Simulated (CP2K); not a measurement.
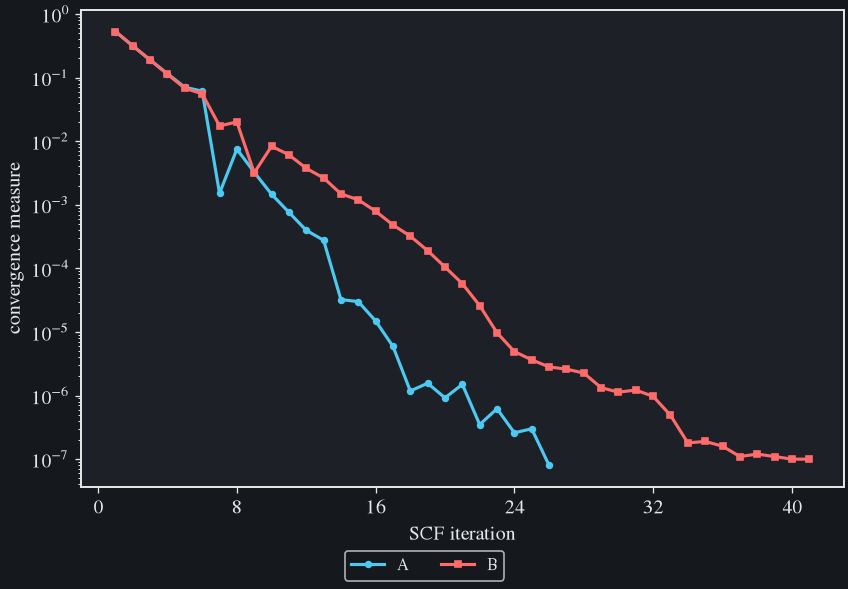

Two SCF runs that differ in one setting.
CH$_{4}$Sb (SMILES [CH3][SbH]), multiplicity 2; UHF PM6 in CP2K 2026.2.

A: usual settings
B: level_shift set to 0.5

How did each SCF end?

Run A converged in 26 iterations. Run B converged in 41 iterations. A level shift pushes the empty orbitals up, which shortens each step: safer, but slower. Both end at the same energy within 1 meV.

Time and hardware: of two timed runs behind this (inputs of 6 atoms), the shorter took 0.5 s of wall time and the longer 0.57 s, on one thread of Arm Neoverse N1. The hosts were shared, so the times are rough.
